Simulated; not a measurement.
```sh
dft run in.yaml --threads 2 --pin off --events-out ev --progress --plain --max-ram 4352MiB
```

```yaml
crystal:
  periodic: [false, false, false]
  atoms:
    - {symbol: O, position_ang: [0.235332, -1.172744, 1.988646]}
    - {symbol: C, position_ang: [0.119946, -0.592974, 1.002657]}
    - {symbol: Al, position_ang: [-0.078631, 0.384175, -0.646159]}
    - {symbol: H, position_ang: [-1.327327, -0.075004, -1.483648]}
    - {symbol: H, position_ang: [1.050680, 1.456556, -0.861496]}
basis:
  gaussian: {orbitals: def2-TZVPP}
magnetization: {spin_polarized: true, initial_magnetization: 1}
hamiltonian: {xc: r2scan, dispersion: d4}
```

What structure does this define?

It has 5 atoms: 1 carbon, 2 hydrogen, 1 aluminium and 1 oxygen (CH₂AlO). SMILES: `O=[C][AlH2]`. This geometry has C2v symmetry. It is an open-shell species. All atoms lie on one plane. Coordination: 1 C linear; 1 Al trigonal planar.

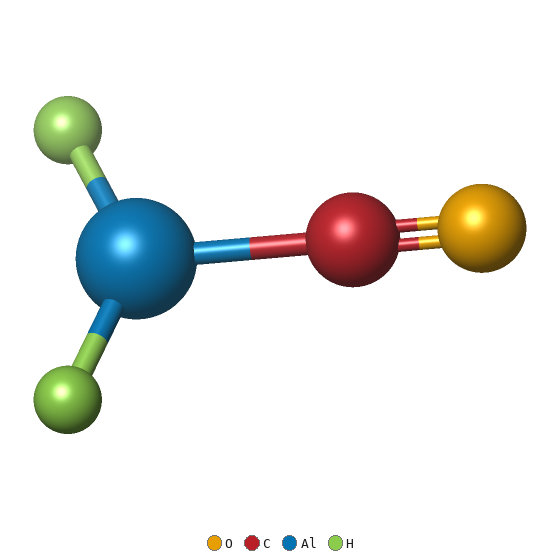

The r2SCAN-D4/def2-TZVPP run behind this (5 atoms in its input) needed 4.8 s on 2 threads of Arm Neoverse V1. The host was shared with other jobs. The program was a development build.
